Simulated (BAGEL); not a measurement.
**HF/3-21G (density fitting with qzvpp-jkfit) run of C2H3FOSi (SMILES F[SiH]1C=CO1)**

Aim: the vertical singlet–triplet gap of C2H3FOSi at HF/3-21G (density fitting with qzvpp-jkfit), from 2 runs. 

Program for the calculation: BAGEL 1.2.2.

## Step 1: The system as given

C2H3FOSi has 8 atoms, charge 0, and is taken as a singlet. As SMILES, `F[SiH]1C=CO1`. Geometry: relaxed at PBE0-D4/def2-TZVP.

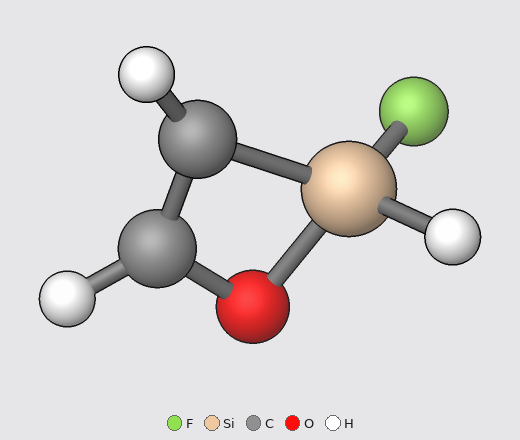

Viewed from a chosen angle; fluorine green, silicon light orange, carbon grey, oxygen red, hydrogen white.

## Step 2: The energy at HF/3-21G (density fitting with qzvpp-jkfit)

Contents of calc.json:

```json
{ "bagel" : [

{
  "title" : "molecule",
  "basis" : "3-21g",
  "df_basis" : "qzvpp-jkfit",
  "angstrom" : "true",
  "geometry" : [
    { "atom" : "F", "xyz" : [   -1.631300,    1.279000,    1.085500 ] },
    { "atom" : "Si", "xyz" : [   -0.441700,    0.896500,    0.111400 ] },
    { "atom" : "C", "xyz" : [    0.771800,   -0.378900,    0.565700 ] },
    { "atom" : "C", "xyz" : [    0.210300,   -1.035800,   -0.463100 ] },
    { "atom" : "O", "xyz" : [   -0.866200,   -0.335000,   -0.980200 ] },
    { "atom" : "H", "xyz" : [   -0.036800,    2.141800,   -0.566900 ] },
    { "atom" : "H", "xyz" : [    1.632000,   -0.653600,    1.150700 ] },
    { "atom" : "H", "xyz" : [    0.453900,   -1.971300,   -0.959100 ] }
  ]
},
{
  "title" : "hf"
},
{
  "title" : "print",
  "file" : "orbitals.molden",
  "orbitals" : "true"
}

]}
```

Started as:

```bash
$ BAGEL_NUM_THREADS=1 BAGEL calc.json > calc.out
```

Log:

```text
* using 1 threads per process

  ===============================================================
  ===============================================================

  *** Geometry ***

  { "atom" : "F", "xyz" : [     -3.082710,      2.416960,      2.051298 ] },
  { "atom" : "Si", "xyz" : [     -0.834692,      1.694139,      0.210515 ] },
  { "atom" : "C", "xyz" : [      1.458491,     -0.716017,      1.069018 ] },
  { "atom" : "C", "xyz" : [      0.397409,     -1.957378,     -0.875132 ] },
  { "atom" : "O", "xyz" : [     -1.636881,     -0.633058,     -1.852310 ] },
  { "atom" : "H", "xyz" : [     -0.069542,      4.047415,     -1.071286 ] },
  { "atom" : "H", "xyz" : [      3.084033,     -1.235125,      2.174508 ] },
  { "atom" : "H", "xyz" : [      0.857747,     -3.725217,     -1.812436 ] },

  Number of auxiliary basis functions:      486

  Since a DF basis is specified, we compute 2- and 3-index integrals:
    o Being stored without compression. Storage requirement is 0.012 GB

  Number of basis functions:       55
  Number of electrons      :       46

    * METHOD: MOLECULE                             0.16

  *** RHF ***

  === Nuclear Repulsion ===
   228.8301131195

      * DIIS with orbital gradients will be used.

  === RHF iteration (3-21g) ===
      0       -537.66839469          0.02477964           0.04
      1       -537.79046019          0.01451537           0.04
      2       -537.83270674          0.00169111           0.04
      3       -537.83370704          0.00067743           0.04
      4       -537.83385186          0.00017689           0.04
      5       -537.83386388          0.00005741           0.04
      6       -537.83386581          0.00002715           0.04
      7       -537.83386630          0.00000485           0.04
      8       -537.83386631          0.00000259           0.04
      9       -537.83386632          0.00000115           0.04
     10       -537.83386632          0.00000042           0.04
     11       -537.83386632          0.00000016           0.04
     12       -537.83386632          0.00000005           0.04
     13       -537.83386632          0.00000002           0.04
     14       -537.83386632          0.00000001           0.04
    * SCF iteration converged.

    * Permanent dipole moment:
           (   -1.067452,     0.060356,    -0.021397) a.u.

    * METHOD: HF                                   0.72

    * METHOD: PRINT                                0.01

  ===============================================================
```

It took 1.1 s on 1 thread of Arm Neoverse V2, shared host.

## Step 3: The triplet

Contents of input.json:

```json
{ "bagel" : [

{
  "title" : "molecule",
  "basis" : "3-21g",
  "df_basis" : "qzvpp-jkfit",
  "angstrom" : "true",
  "geometry" : [
    { "atom" : "F", "xyz" : [   -1.631300,    1.279000,    1.085500 ] },
    { "atom" : "Si", "xyz" : [   -0.441700,    0.896500,    0.111400 ] },
    { "atom" : "C", "xyz" : [    0.771800,   -0.378900,    0.565700 ] },
    { "atom" : "C", "xyz" : [    0.210300,   -1.035800,   -0.463100 ] },
    { "atom" : "O", "xyz" : [   -0.866200,   -0.335000,   -0.980200 ] },
    { "atom" : "H", "xyz" : [   -0.036800,    2.141800,   -0.566900 ] },
    { "atom" : "H", "xyz" : [    1.632000,   -0.653600,    1.150700 ] },
    { "atom" : "H", "xyz" : [    0.453900,   -1.971300,   -0.959100 ] }
  ]
},
{ "title" : "uhf", "nopen" : 2 },
{ "title" : "print", "file" : "orbitals.molden", "orbitals" : "true" }

]}
```

Started as:

```bash
$ BAGEL_NUM_THREADS=1 BAGEL input.json > input.out
```

Log:

```text
* using 1 threads per process

  ===============================================================
  ===============================================================

  *** Geometry ***

  { "atom" : "F", "xyz" : [     -3.082710,      2.416960,      2.051298 ] },
  { "atom" : "Si", "xyz" : [     -0.834692,      1.694139,      0.210515 ] },
  { "atom" : "C", "xyz" : [      1.458491,     -0.716017,      1.069018 ] },
  { "atom" : "C", "xyz" : [      0.397409,     -1.957378,     -0.875132 ] },
  { "atom" : "O", "xyz" : [     -1.636881,     -0.633058,     -1.852310 ] },
  { "atom" : "H", "xyz" : [     -0.069542,      4.047415,     -1.071286 ] },
  { "atom" : "H", "xyz" : [      3.084033,     -1.235125,      2.174508 ] },
  { "atom" : "H", "xyz" : [      0.857747,     -3.725217,     -1.812436 ] },

  Number of auxiliary basis functions:      486

  Since a DF basis is specified, we compute 2- and 3-index integrals:
    o Being stored without compression. Storage requirement is 0.012 GB

  Number of basis functions:       55
  Number of electrons      :       46

    * METHOD: MOLECULE                             0.16

  *** Open-shell HF ***

  === Nuclear Repulsion ===
   228.8301131195

      * DIIS with orbital gradients will be used.

  === UHF iteration (3-21g) ===
      0       -537.55344038          0.04512700           0.08
      1       -537.66808881          0.02747452           0.08
      2       -537.69485745          0.01735618           0.08
      3       -537.71078761          0.00158491           0.08
      4       -537.71151651          0.00095305           0.08
      5       -537.71184467          0.00045092           0.08
      6       -537.71201150          0.00023171           0.08
      7       -537.71204903          0.00009252           0.08
      8       -537.71205297          0.00003866           0.08
      9       -537.71205474          0.00001517           0.08
     10       -537.71205511          0.00000712           0.08
     11       -537.71205519          0.00000388           0.08
     12       -537.71205523          0.00000217           0.08
     13       -537.71205523          0.00000107           0.08
     14       -537.71205523          0.00000042           0.08
     15       -537.71205523          0.00000018           0.08
     16       -537.71205523          0.00000008           0.08
     17       -537.71205524          0.00000004           0.08
     18       -537.71205524          0.00000002           0.08
     19       -537.71205524          0.00000001           0.08
    * SCF iteration converged.

    * S^2 (UHF) is 2.0228

    * Permanent dipole moment:
           (   -1.136024,    -0.097021,    -0.255321) a.u.

    * METHOD: UHF                                  1.74

    * METHOD: PRINT                                0.01

  ===============================================================
```

Wall time 2.1 s (1 thread of Arm Neoverse V2, shared host).

## Step 4: Summary of results

Level: HF/3-21G (density fitting with qzvpp-jkfit).

| quantity | value |
| --- | --- |
| singlet: total energy | -537.83387 Eh |
| singlet: dipole moment | 2.72 D |
| singlet: HOMO energy | -10.13 eV |
| singlet: LUMO energy | 3.71 eV |
| singlet: HOMO–LUMO gap | 13.84 eV |
| triplet: total energy | -537.71206 Eh |
| triplet: dipole moment | 2.97 D |
| triplet: ⟨S²⟩ | 2.023 |
| vertical energy of the triplet above the singlet | 3.315 eV |

At this shape the triplet lies 3.31 eV (320 kJ/mol) above the singlet.
